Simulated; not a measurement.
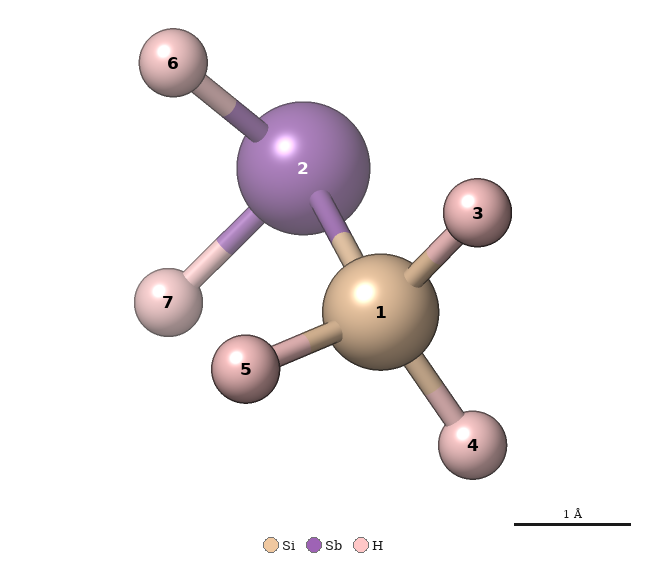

Source: calculation with the program.

Orthographic view. Atoms fade into the background with distance from the viewer. Geometry: atoms displaced at random (about 0.02 Å) from a stationary point of PBE0-D4.

Give the geometry as a Z-matrix, atoms in numerical order, with these reference atoms: 2 to 1; 3 to 1, 2; 4 to 1, 3, 2; 5 to 1, 4, 3; 6 to 2, 1, 4; 7 to 2, 6, 1.

```
Si 
Sb   1   2.595
H    1   1.470   2   110.4
H    1   1.460   3   108.2   2   116.3
H    1   1.491   4   108.2   3  -119.0
H    2   1.705   1    89.4   4   167.2
H    2   1.692   6    91.7   1    92.1
```

Time and hardware: the PBE-D4/def2-TZVPP run behind this (7 atoms in its input) took 1.8 s of wall time on 2 threads (processor not recorded). The program was a development build.
